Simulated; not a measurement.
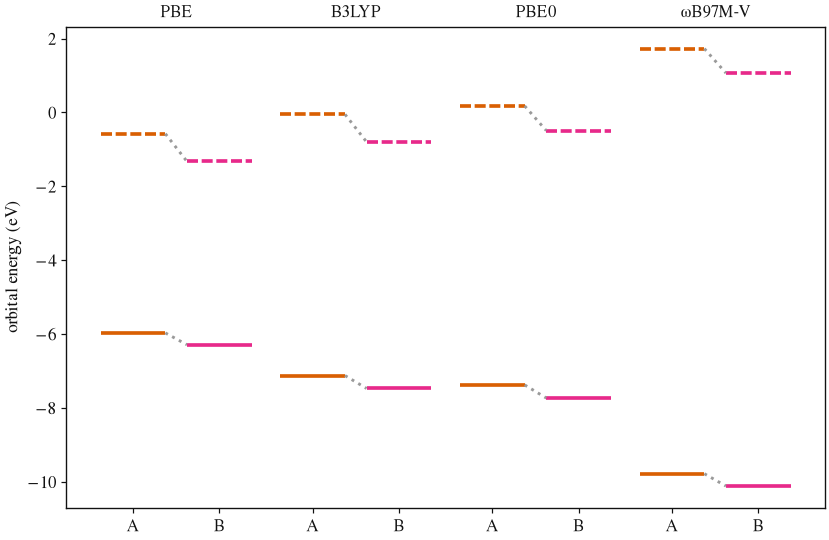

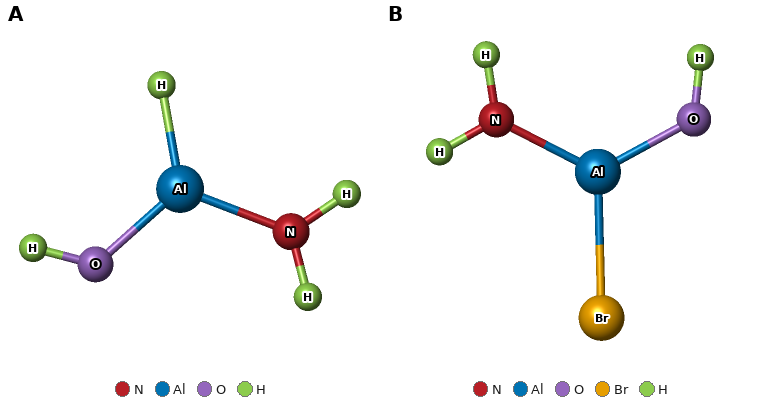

One change: A, AlNH₄O (SMILES [NH2][AlH][OH]), becomes B, AlNH₃OBr (SMILES [NH2][Al]([OH])[Br]). H on Al is replaced by Br. HOMO (solid) and LUMO (dashed) computed in def2-TZVPP at PBE0-D4/def2-TZVP geometries, both minima by their frequencies, gas phase. Empty levels above zero depend strongly on the basis.

What does the change do to HOMO and LUMO?

Answer. PBE: the HOMO falls by 0.32 eV, the LUMO falls by 0.75 eV, and the separation goes from 5.39 to 4.96 eV. B3LYP: the HOMO falls by 0.35 eV, the LUMO falls by 0.75 eV, and the separation goes from 7.07 to 6.67 eV. PBE0: the HOMO falls by 0.35 eV, the LUMO falls by 0.67 eV, and the separation goes from 7.55 to 7.24 eV. ωB97M-V: the HOMO falls by 0.33 eV, the LUMO falls by 0.66 eV, and the separation goes from 11.51 to 11.18 eV.

Do the functionals agree on the effect?

Answer. They agree on the direction for both levels; the HOMO shift lies between −0.35 and −0.32 eV and the LUMO shift between −0.75 and −0.66 eV, while the separations themselves differ by up to 6.2 eV between functionals.
